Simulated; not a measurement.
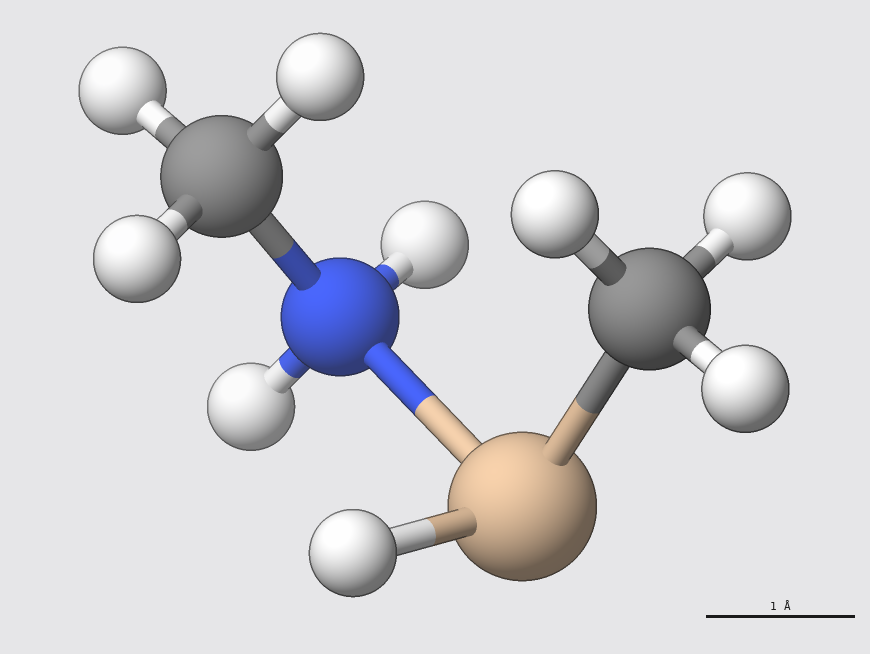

Rendered structure (ball-and-stick style). Every bond is drawn as one stick, whatever its order. Colours: silicon light orange, carbon grey, hydrogen white, nitrogen blue.

The computed structure is the end point of a PBE0-D4/def2-TZVP optimisation.

Identify the structure.

It has 13 atoms: 2 carbon, 9 hydrogen, 1 nitrogen and 1 silicon (C2H9NSi). The point group is C1. Coordination: 1 Si trigonal pyramidal; 2 C tetrahedral; 1 N tetrahedral.

More results for the same structure follow; atom numbers are the same in all pictures, views and colours differ.

**Shape**

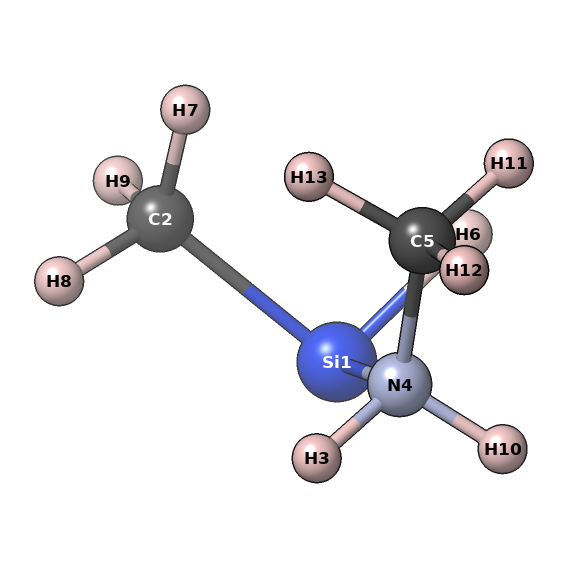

Si1 lies behind N4. The molecule seen a little off the N4–Si1 bond, N4 in front. Depth is shown by fading: the farther an atom, the more it takes the colour of the background.

What is the torsion angle C5–N4–Si1–C2? The sign is positive where the front bond must turn clockwise to cover the back bond.

Answer. −50°, synclinal (gauche).

**Charges**

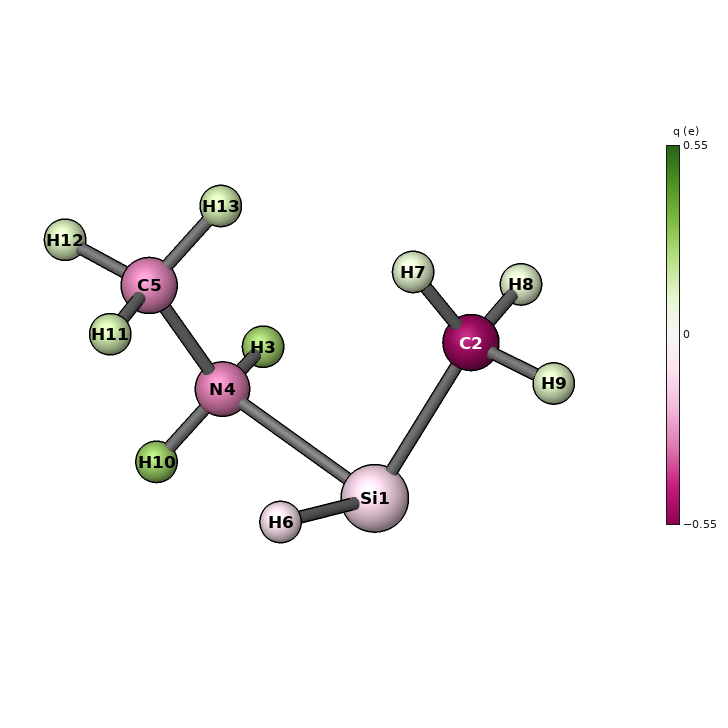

Atoms are coloured by their Mulliken charges. Properties computed with RKS PBE0-D4/def2-TZVP.

List the Mulliken charges.

```
atom  value (e)
 Si1      −0.13
  C2      −0.51
  H3       0.26
  N4      −0.32
  C5      −0.30
  H6      −0.09
  H7       0.11
  H8       0.11
  H9       0.13
 H10       0.27
 H11       0.16
 H12       0.14
 H13       0.16
```

**Dipole moment**

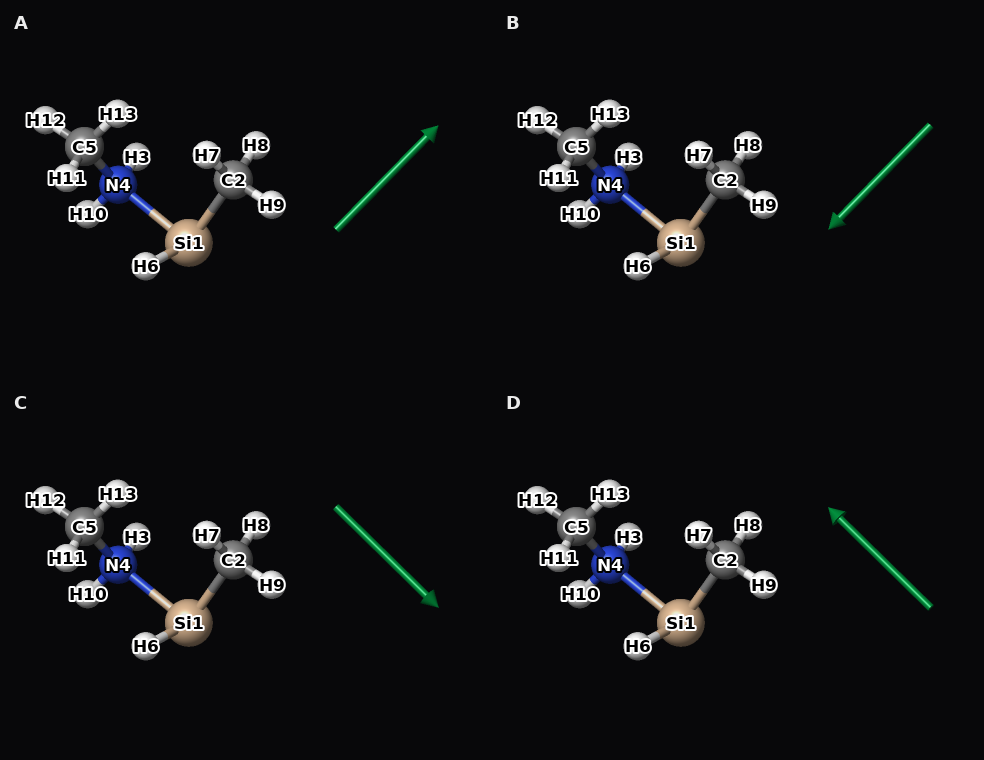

The same molecule four times, each with an arrow. Method: RKS PBE0-D4/def2-TZVP.

Which arrow points along the dipole moment, from the negative to the positive end?

Answer. D. The dipole moment is 5.34 D; it points from the side of H9 to the side of H12 (the outermost atoms at the two ends).

**Electronic properties**

Level of theory: RKS PBE-D4/def2-TZVPP.

Give the dispersion correction at this level.

Answer. −25.2 kJ/mol.

Mulliken values depend strongly on the basis set and can even reverse the polarity of a bond.

Wall times with 13 atoms in the input: PBE-D4/def2-TZVPP, 1.9 s; PBE0-D4/def2-TZVP, 44 s; PBE0-D4/def2-TZVP vibrational analysis, 2.3 min. They ran on 4 threads (processor not recorded). Each time covers all that its run computed. The program was a development build.
